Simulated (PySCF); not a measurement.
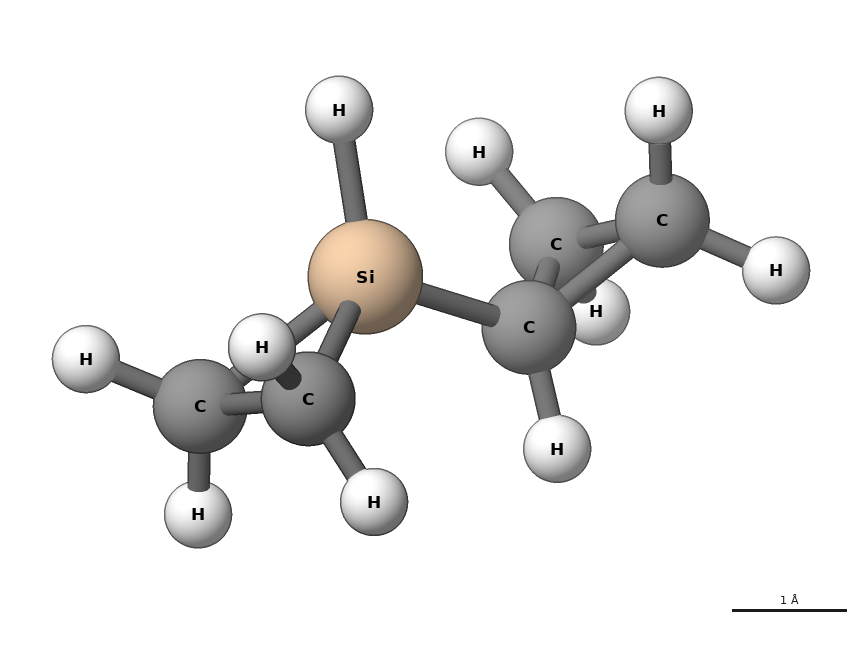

Ball-and-stick drawing of a structure. Every bond is drawn as one stick, whatever its order.

The geometry was computed by an optimisation with PBE0-D3(BJ)/def2-SVP. No frequency run is at hand to confirm it as a minimum.

Description:

Formula C5H10Si. SMILES: `C1CC1[SiH]1CC1`. Independent rings (smallest set): 2 of 3 members. Among its groups: Si–H bond.

Run time: the PBE0-D3(BJ)/def2-SVP geometry optimisation behind this (16 atoms in its input) took 43 s (wall time) on one thread (processor not recorded).
